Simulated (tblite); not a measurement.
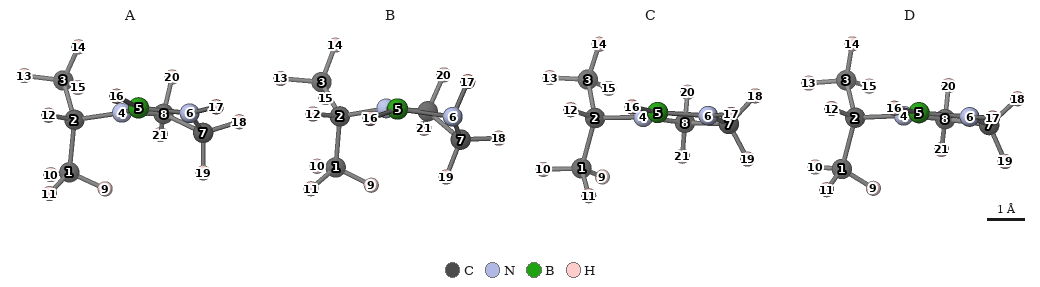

4 geometries from one relaxation of C$_{5}$H$_{13}$BN$_{2}$, in shuffled order. The picture is a ball-and-stick view, seen at a tilt.

All numbers below come from tblite, GFN2-xTB geometry optimisation, gas phase. 

### Order the frames from highest to lowest energy.

B, A, D, C. They are steps 0, 17, 52, 155, at +178.5 kJ/mol, +39.4 kJ/mol, +8.61 kJ/mol relative to the last. Over 155 geometry steps the energy falls by 178.5 kJ/mol. The largest moves after the best rigid fit, 1.25 Å, are those of H17 and H19. By element the largest moves are H 1.25 Å, C 0.49 Å, N 0.26 Å, B 0.11 Å. Some distances before and after: B5–N6 1.539 → 1.401 Å, N4–B5 1.493 → 1.405 Å, N4–C8 1.381 → 1.453 Å, C2–N4 1.378 → 1.441 Å. Bond angles that change, for instance: B5–N6–H17 105.1° → 130.4°, C7–N6–H17 105.1° → 117.5°, B5–N6–C7 102.2° → 112.1°. Among other motions, torsion angles change about C1–C2 by about 60°, C7–C8 by about 45°, N4–C8 by about 35°.

Timing: the GFN2-xTB geometry optimisation behind this (21 atoms in its input) took 1.7 s of wall time on one thread of Arm Neoverse N1, with a peak memory of 0.18 GiB. The host was shared with other jobs.
